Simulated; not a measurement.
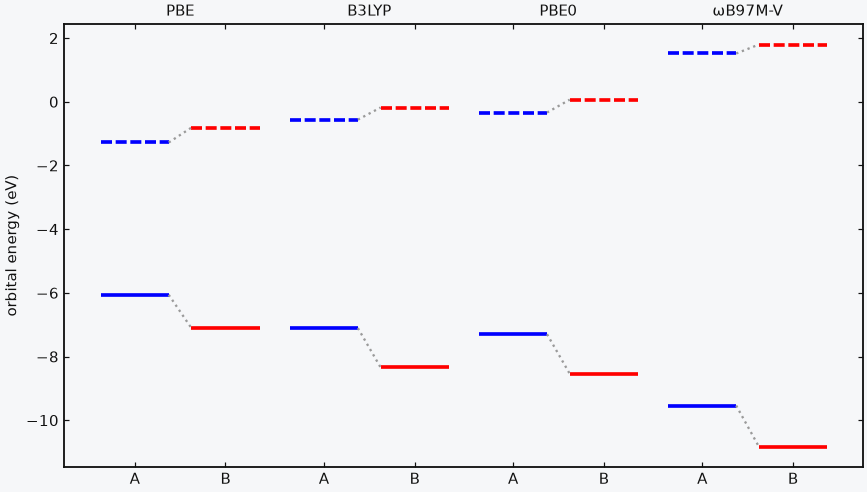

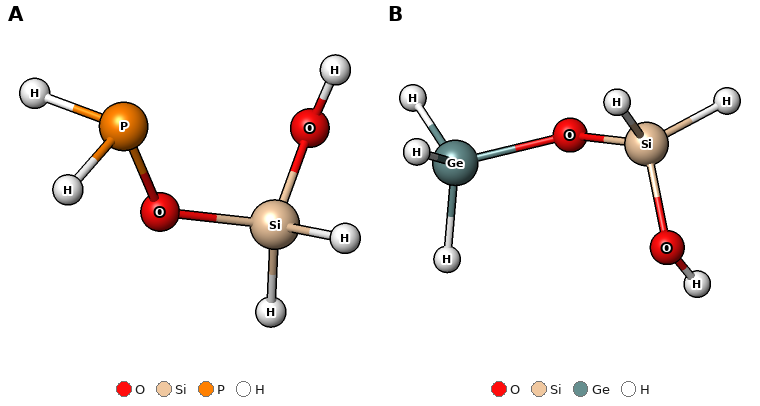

One change: A, SiPH₅O₂ (SMILES O[SiH2]OP), becomes B, GeSiH₆O₂ (SMILES O[SiH2][O][GeH3]). PH₂ on O is replaced by GeH₃. HOMO (solid) and LUMO (dashed) computed in def2-TZVPP at PBE0-D4/def2-TZVP geometries, both minima by their frequencies, gas phase. Empty levels above zero depend strongly on the basis.

Question: What does the change do to HOMO and LUMO?

Answer: PBE: the HOMO falls by 1.05 eV, the LUMO rises by 0.47 eV, and the separation goes from 4.78 to 6.30 eV. B3LYP: the HOMO falls by 1.24 eV, the LUMO rises by 0.38 eV, and the separation goes from 6.54 to 8.16 eV. PBE0: the HOMO falls by 1.24 eV, the LUMO rises by 0.40 eV, and the separation goes from 6.96 to 8.61 eV. ωB97M-V: the HOMO falls by 1.29 eV, the LUMO rises by 0.28 eV, and the separation goes from 11.06 to 12.63 eV.

Question: Do the functionals agree on the effect?

Answer: They agree on the direction for both levels; the HOMO shift lies between −1.29 and −1.05 eV and the LUMO shift between 0.28 and 0.47 eV, while the separations themselves differ by up to 6.3 eV between functionals.

Caveats: one conformer of each flexible molecule.
